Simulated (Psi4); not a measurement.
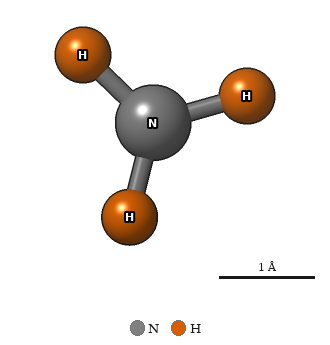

**Figure 1.** The structure as given in the input (ball-and-stick view, seen on its broad side).

**Single-point calculation of NH3 (charge +1)**

- system: NH3, charge +1, multiplicity 2
- method: ZAPT2/6-311+G*, ROHF (Psi4 1.11)

Some settings of this run were made unusual or wrong on purpose. The geometry comes from this level: GFN2-xTB.

Input file (h3n.py):
```python
import psi4

psi4.set_memory(1600000000)
psi4.set_num_threads(1)
psi4.set_output_file('run.log', False)

mol = psi4.geometry("""
1 2
N      0.000140    -0.000820    -0.000330
H      0.510700    -0.238750     0.859300
H     -0.995460    -0.239520    -0.089810
H      0.484620     0.479080    -0.769160
""")

options = {'reference': 'rohf', 'scf_type': 'direct', 'freeze_core': True, 'd_convergence': 1e-14, 'maxiter': 50}
psi4.set_options(options)

result = psi4.energy("zapt2/6-311+G*")
print(f'zapt2/6-311+G* energy: {result:.10f} Eh')
```

Launch command:
```bash
python h3n.py
```

The program's output:
```
h
    h
    h

    -----------------------------------------------------------------------

    Memory:     1.5 GiB
    Threads:    1
                ecpint, einsums, f̶o̶r̶t̶e̶, gauxc, gcp, g̶d̶m̶a̶, geometric, g̶p̶u̶_̶d̶f̶c̶c̶,
                i̶n̶t̶e̶g̶r̶a̶t̶o̶r̶x̶x̶, i̶p̶i̶, libefp, m̶d̶i̶, m̶p̶2̶d̶, m̶r̶c̶c̶, ooo,
                o̶p̶e̶n̶f̶e̶r̶m̶i̶o̶n̶p̶s̶i̶4̶, pcmsolver, p̶s̶i̶4̶f̶o̶c̶k̶c̶i̶, p̶s̶i̶x̶a̶s̶,
                p̶y̶e̶i̶n̶s̶u̶m̶s̶, r̶e̶s̶p̶, s̶i̶m̶i̶n̶t̶, s̶n̶s̶m̶p̶2̶,
                v̶2̶r̶d̶m̶_̶c̶a̶s̶s̶c̶f̶

   => Loading Basis Set <=

    Name: 6-311+G*
    Role: ORBITAL
    Keyword: BASIS

         ---------------------------------------------------------
                                   SCF
                             ROHF Reference
                        1 Threads,   1525 MiB Core
         ---------------------------------------------------------

  ==> Geometry <==

    Molecular point group: c1
    Full point group: C1

    Geometry (in Angstrom), charge = 1, multiplicity = 2:

       Center              X                  Y                   Z               Mass
    ------------   -----------------  -----------------  -----------------  -----------------
         N            0.000033147176    -0.000193555831    -0.000078132629    14.003074004430
         H            0.510593147176    -0.238123555831     0.859551867371     1.007825032230
         H           -0.995566852824    -0.238893555831    -0.089558132629     1.007825032230
         H            0.484513147176     0.479706444169    -0.768908132629     1.007825032230

  Running in c1 symmetry.

  Rotational constants: A =     10.56075  B =     10.55503  C =      5.27896 [cm^-1]
  Rotational constants: A = 316603.36146  B = 316431.81272  C = 158259.12757 [MHz]
  Nuclear repulsion =   11.704920460444230

  Charge       = 1
  Multiplicity = 2
  Electrons    = 9
  Nalpha       = 5
  Nbeta        = 4

  ==> Algorithm <==

  SCF Algorithm Type is DIRECT.
  DIIS enabled.
  MOM disabled.
  Fractional occupation disabled.
  Guess Type is SAD.
  Energy threshold   = 1.00e-08
  Density threshold  = 1.00e-14
  Integral threshold = 1.00e-12

  ==> Primary Basis <==

  Basis Set: 6-311+G*
    Blend: 6-311+G*
    Number of shells: 19
    Number of basis functions: 31
    Number of Cartesian functions: 32
    Spherical Harmonics?: true
    Max angular momentum: 2

   => Loading Basis Set <=

    Name: (6-311+G* AUX)
    Role: JKFIT
    Keyword: DF_BASIS_SCF

  Starting with a DF guess...

  ==> Integral Setup <==

  DFHelper Memory: AOs need 0.002 GiB; user supplied 1.118 GiB.
  SCF_SUBTYPE=INCORE selected. In-core MEM_DF algorithm will be used.
  Using in-core AOs.

  ==> MemDFJK: Density-Fitted J/K Matrices <==

    J tasked:                   Yes
    K tasked:                   Yes
    wK tasked:                   No
    Memory [MiB]:              1144
    Algorithm:                 Core
    Schwarz Cutoff:           1E-12
    Mask sparsity (%):       0.0000
    Fitting Condition:        1E-10

   => Auxiliary Basis Set <=

  Basis Set: (6-311+G* AUX)
    Blend: HEAVY-AUG-CC-PVTZ-JKFIT
    Number of shells: 60
    Number of basis functions: 194
    Number of Cartesian functions: 236
    Spherical Harmonics?: true
    Max angular momentum: 4

  Minimum eigenvalue in the overlap matrix is 8.2616622691E-03.
  Reciprocal condition number of the overlap matrix is 1.4532362994E-03.
    Using symmetric orthogonalization.

  ==> Pre-Iterations <==

  SCF Guess: Superposition of Atomic Densities via on-the-fly atomic UHF (no occupation information).

   -------------------------
    Irrep   Nso     Nmo
   -------------------------
     A         31      31
   -------------------------
    Total      31      31
   -------------------------

  ==> Iterations <==

                           Total Energy        Delta E     RMS |[F,P]|

   @DF-ROHF iter SAD:   -55.61067935946420   -5.56107e+01   0.00000e+00
   @DF-ROHF iter   1:   -55.85223451271530   -2.41555e-01   4.55521e-03 DIIS
   @DF-ROHF iter   2:   -55.88057952146538   -2.83450e-02   1.18213e-03 DIIS
   @DF-ROHF iter   3:   -55.88231784488960   -1.73832e-03   5.24014e-04 DIIS
   @DF-ROHF iter   4:   -55.88252559200795   -2.07747e-04   7.17714e-05 DIIS
   @DF-ROHF iter   5:   -55.88253398354398   -8.39154e-06   1.06347e-05 DIIS
   @DF-ROHF iter   6:   -55.88253415546804   -1.71924e-07   1.28124e-06 DIIS
   @DF-ROHF iter   7:   -55.88253415837725   -2.90922e-09   3.02813e-07 DIIS
   @DF-ROHF iter   8:   -55.88253415845851   -8.12577e-11   3.56262e-08 DIIS
   @DF-ROHF iter   9:   -55.88253415846005   -1.53477e-12   3.32407e-09 DIIS
   @DF-ROHF iter  10:   -55.88253415846012   -7.10543e-14   8.94893e-10 DIIS
   @DF-ROHF iter  11:   -55.88253415846007    4.26326e-14   8.13931e-11 DIIS
   @DF-ROHF iter  12:   -55.88253415846016   -8.52651e-14   9.93693e-12 DIIS
   @DF-ROHF iter  13:   -55.88253415846013    2.84217e-14   2.19514e-12 DIIS
   @DF-ROHF iter  14:   -55.88253415846016   -2.84217e-14   1.90916e-13 DIIS
   @DF-ROHF iter  15:   -55.88253415846010    5.68434e-14   3.04462e-14 DIIS
   @DF-ROHF iter  16:   -55.88253415846003    7.10543e-14   6.55425e-15 DIIS

  DF guess converged.

  ==> DirectJK: Integral-Direct J/K Matrices <==

    J tasked:                  Yes
    K tasked:                  Yes
    wK tasked:                  No
    Integrals threads:           1
    Screening Type:           CSAM
    Screening Cutoff:        1E-12
    Incremental Fock:           No

   @ROHF iter  17:   -55.88253402317386   -5.58825e+01   4.96950e-07 DIIS
   @ROHF iter  18:   -55.88253402332123   -1.47367e-10   8.38780e-08 DIIS
   @ROHF iter  19:   -55.88253402332801   -6.77858e-12   1.66424e-08 DIIS
   @ROHF iter  20:   -55.88253402332838   -3.69482e-13   3.97687e-09 DIIS
   @ROHF iter  21:   -55.88253402332832    5.68434e-14   1.03042e-09 DIIS
   @ROHF iter  22:   -55.88253402332838   -5.68434e-14   2.65367e-10 DIIS
   @ROHF iter  23:   -55.88253402332838    0.00000e+00   1.81688e-11 DIIS
   @ROHF iter  24:   -55.88253402332842   -4.26326e-14   2.62723e-12 DIIS
   @ROHF iter  25:   -55.88253402332846   -4.26326e-14   3.49188e-13 DIIS
   @ROHF iter  26:   -55.88253402332840    5.68434e-14   9.45849e-14 DIIS
   @ROHF iter  27:   -55.88253402332840    0.00000e+00   1.44210e-14 DIIS
   @ROHF iter  28:   -55.88253402332840    0.00000e+00   3.27329e-15 DIIS
  Energy and wave function converged.

  ==> Post-Iterations <==

    Orbital Energies [Eh]
    ---------------------

    Doubly Occupied:

       1A    -15.990412     2A     -1.516608     3A     -1.045216
       4A     -1.045140

    Singly Occupied:

       5A     -0.553999

    Virtual:

       6A     -0.123900     7A     -0.059221     8A     -0.059201
       9A     -0.031644    10A      0.014046    11A      0.014108
      12A      0.024352    13A      0.373584    14A      0.373703
      15A      0.411610    16A      0.605639    17A      0.605650
      18A      0.652074    19A      0.839598    20A      1.823793
      21A      1.823824    22A      1.946534    23A      1.946673
      24A      1.966149    25A      2.573829    26A      2.724244
      27A      2.724713    28A      3.840857    29A      4.084577
      30A      4.084620    31A     36.227643

    Final Occupation by Irrep:
              A
    DOCC [     4 ]
    SOCC [     1 ]
    NA   [     5 ]
    NB   [     4 ]

  @ROHF Final Energy:   -55.88253402332840

   => Energetics <=

    Nuclear Repulsion Energy =             11.7049204604442298
    One-Electron Energy =                 -95.0715938885265643
    Two-Electron Energy =                  27.4841394047539254
    Total Energy =                        -55.8825340233284109

Computation Completed

Properties will be evaluated at   0.000000,   0.000000,   0.000000 [a0]

Properties computed using the SCF density matrix

 Multipole Moments:

 ------------------------------------------------------------------------------------
     Multipole            Electronic (a.u.)      Nuclear  (a.u.)        Total (a.u.)
 ------------------------------------------------------------------------------------

 L = 1.  Multiply by 2.5417464519 to convert [e a0] to [Debye]
 Dipole X            :          0.0000848           -0.0004319           -0.0003471
 Dipole Y            :         -0.0007862            0.0025217            0.0017356
 Dipole Z            :         -0.0002796            0.0010179            0.0007383
 Magnitude           :                                                    0.0019177

 ------------------------------------------------------------------------------------

	total time  =          0 seconds =       0.00 minutes
 MINTS: Wrapper to libmints.

   Calculation information:
      Number of threads:                 1
      Number of atoms:                   4
      Number of AO shells:              19
      Number of SO shells:              19
      Number of primitives:             34
      Number of atomic orbitals:        32
      Number of basis functions:        31

      Number of irreps:                  1
      Integral cutoff                 1.00e-12
      Number of functions per irrep: [  31 ]

 OEINTS: Overlap, kinetic, potential, dipole, and quadrupole integrals
         stored in file 35.

      Computing two-electron integrals...done
      Computed 95600 non-zero two-electron integrals.
        Stored in file 33.

         ---------------------------------------------------------
                          Configuration Interaction
                            (a 'D E T C I' module)

         ---------------------------------------------------------

Warning: iopen=0,opentype!=closed. Making iopen=1

   ==> Parameters <==

    EX LEVEL       =        7      H0 BLOCKSIZE  =        1
    VAL EX LEVEL   =        0      H0 GUESS SIZE =        1
    H0COUPLINGSIZE =        0      H0 COUPLING   =       NO
    MAXITER        =       24      NUM PRINT     =       20
    NUM ROOTS      =        1      ICORE         =        1
    PRINT LVL      =        1      FCI           =      YES
    R CONV         = 1.00e-04      MIXED         =      YES
    E CONV         = 1.00e-06      MIXED4        =      YES
    R4S            =       NO      REPL OTF      =       NO
    DIAG METHOD    =      SEM      FOLLOW ROOT   =        0
    PRECONDITIONER = DAVIDSON      UPDATE        = DAVIDSON
    S              =   0.5000      Ms0           =       NO
    GUESS VECTOR   =     UNIT      OPENTYPE      = HIGHSPIN
    COLLAPSE SIZE  =        1      HD AVG        = ORB_ENER
MPN options:
    MPN            =      YES      MPN SCHMIDT   =       NO
    ZAPTN          =      YES      MPN WIGNER    =      YES
    PERT Z         =   1.0000
    MAX NUM VECS   =        2      REF SYM       =     AUTO
    IOPEN        =      YES

    EX ALLOW       =  1  1  1  1  1  1  1
    STATE AVERAGE  =  0(1.00)

   ==> CI Orbital and Space information <==

   ------------------------------------
               Space    Total     A
   ------------------------------------
                 Nso       31    31
                 Nmo       31    31
               Ndocc        4     4
               Nsocc        1     1
   ------------------------------------
              CI Spaces
   ------------------------------------
        Dropped DOCC        1     1
              Active       30    30
        Dropped UOCC        0     0
   ------------------------------------

   ==> Setting up CI strings <==

    There are 27405 alpha and 4060 beta strings
    The CI space requires 111264300 (1.11E+08) determinants and 20 blocks

   ==> Transforming CI integrals <==

	Presorting SO-basis two-electron integrals.
	Sorting File: SO Ints (nn|nn) nbuckets = 1
	Constructing frozen core operators
	Starting first half-transformation.
	Sorting half-transformed integrals.
	First half integral transformation complete.
	Starting second half-transformation.
	Two-electron integral transformation complete.

   ==> Starting MPn CI Computation <==

 orb_energy[0] = -15.990412
   CalcInfo_->escf =       -55.882534023328404
   CalcInfo_->e0   =       -40.103315079018749
   CalcInfo_->enuc =        11.704920460444230
   CalcInfo_->e1   =       -27.484139404753883

   n         Corr. Energy                  E(ZAPTn)             n         Corr. Energy                  E(ZAPTn)

   0          0.000000000000000       -28.398394618574521
   1        -27.484139404753883       -55.882534023328404
   1        -27.484139404753837       -55.882534023328361
   2         -0.144253550417009       -56.026787573745416       2        -0.144253550417009       -56.026787573745416
                                                                3        -0.016105895415602       -56.042893469161015

    ZAPT2 energy saved

    EZAPTn = -56.0267875737454

   ==> Energetics <==

    SCF energy =          -55.882534023328411
    Total ZAPT energy =   -56.026787573745416

		 "A good bug is a dead bug"

			 - Starship Troopers

		 "I didn't write FORTRAN.  That's the problem."
```

Standard output:
```
zapt2/6-311+G* energy: -56.0267875737 Eh
```

Outcome:

- outcome: converged
- total energy: −56.026788 hartree
- SCF energy: −55.882534 hartree
- correlation energy: −0.144254 hartree
- basis functions: 31
- hardware: 1 thread of Intel Xeon (Granite Rapids), 16 GiB of memory available, shared host
- wall time: 14 s
- peak memory: 1.9 GiB

Some settings of this run were drawn to be unusual or wrong (d_convergence set to 1e-14; maxiter set to 50). It converged; results that depend on the unusual settings are not reference values.
